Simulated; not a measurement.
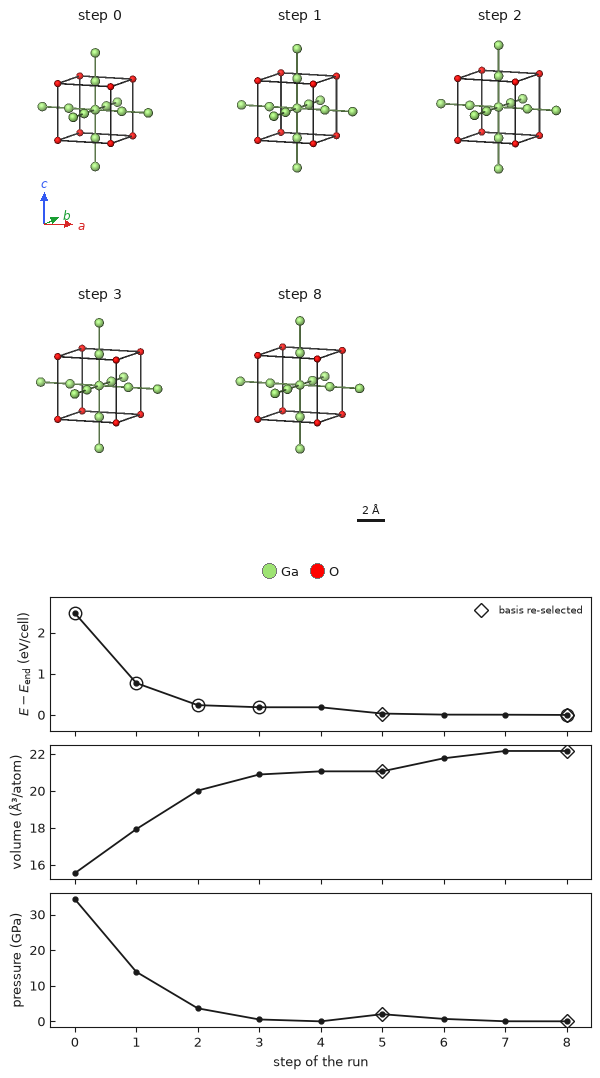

Frames of a relaxation of solid Ga4O (a generated structure, set up in Pm-3m) (coarse preliminary run), marked on the history of the run. A ball-and-stick model of the cell of the calculation, seen slightly off an axis.

These are results of DFT PBE, scalar-relativistic, plane waves, PAW, not measurements.

Input file:
```yaml
crystal:
  lattice:
    - [4.26769719, 0.0, 0.0]
    - [0.0, 4.26769719, 0.0]
    - [0.0, 0.0, 4.26769719]
  atoms:
    - { symbol: Ga, position: [0.5, 0.5, 0.5] }
    - { symbol: Ga, position: [0.0, 0.5, 0.5] }
    - { symbol: Ga, position: [0.5, 0.0, 0.5] }
    - { symbol: Ga, position: [0.5, 0.5, 0.0] }
    - { symbol: O, position: [0.0, 0.0, 0.0] }
basis:
  ecutwfc: 420
kpoints:
  mp_grid: { grid: [4, 4, 4] }
hamiltonian:
  xc: pbe
scf:
  occupations: { method: gaussian, width: 0.1 }
  lower_state_search: "off"
output:
  forces: true
  stress: true
  eigenvalues: true
relax:
  adjacent_minimum: "off"
  f_tol: 0.04
  max_steps: 70
  cell: { stress_tol: 0.4 }
```

Run as
```bash
dft run input.yaml --threads 1 --pin off --max-ram 2560MiB --backend cpu --events-out ev --progress --plain --runs-dir out
```

### Describe the path.

After 6 accepted moves (8 points after the start) the energy has fallen by 2.476 eV per cell of the calculation. All forces vanish by symmetry, so only the cell relaxes. Pressure: 34.33 GPa at the start and 0.03 GPa at the end. At 2 points the geometry stayed and the basis and grid were re-selected for the new cell (energy shift of 0.153 eV per cell of the calculation at most each time). No atom moves by more than 0.005 Å relative to the cell. Cell: a = b = c 4.268 → 4.803 Å (+12.6 %). Volume +42.6 %. Near-neighbour distances that change, for instance: Ga1–Ga2 2.134 → 2.402 Å. The space group stays Pm-3m (No. 221). The run took 47 s on 1 thread of Intel(R) Xeon(R) Processor @ 2.50GHz (Skylake/Cascade Lake) (shared host), peak memory 0.4 GiB. Energy changes below include the shifts from bases selected anew. From step 0 to 1: volume +15.3 %, energy −1.701 eV per cell of the calculation. From step 1 to 2: volume +11.6 %, energy −0.536 eV per cell of the calculation. From step 2 to 3: volume +4.4 %, energy −51.6 meV per cell of the calculation. From step 3 to 8: volume +6.1 %, energy −0.187 eV per cell of the calculation.
